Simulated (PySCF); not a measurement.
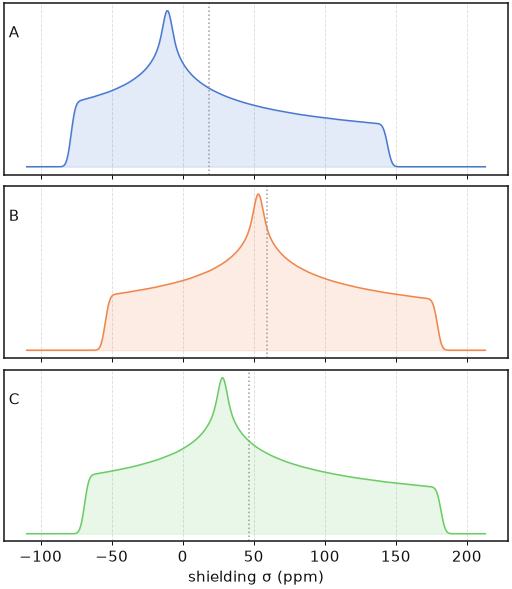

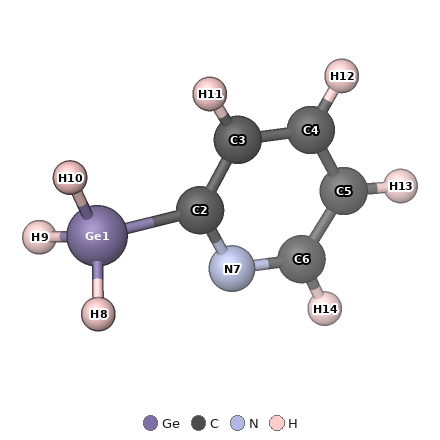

Static powder patterns (¹³C) from GIAO shielding tensors of C₅H₇GeN, SMILES [GeH3][c]1ccccn1, singlet, PBE0/pcSseg-1 in PySCF 2.14.0, at a GFN2-xTB geometry (no frequency check); absolute shielding, one fixed geometry of the isolated molecule without any motion, no dipolar terms. The dotted line is the isotropic value; skew is 3(σiso − σ22)/span.

The panels belong to C2, C4 and C5. Which is which?

panel A: C2, σ11, σ22, σ33 = −79, −11, 144 ppm, isotropic 18, span 223 ppm, skew 0.39; panel B: C5, σ11, σ22, σ33 = −55, 53, 179 ppm, isotropic 59, span 234 ppm, skew 0.08; panel C: C4, σ11, σ22, σ33 = −69, 28, 182 ppm, isotropic 47, span 251 ppm, skew 0.23.

Known limits of this run: the tight-binding geometry is rougher than a DFT one and adds to the error; relativity, spin-orbit coupling included, is left out, which matters for Ge nuclei and their neighbours.

The PBE0/pcSseg-1 NMR shielding run behind this (14 atoms in its input) needed 30 s (wall time) on one thread of Arm Neoverse V1, with a peak memory of 0.88 GiB. The host was shared, so the time is rough.
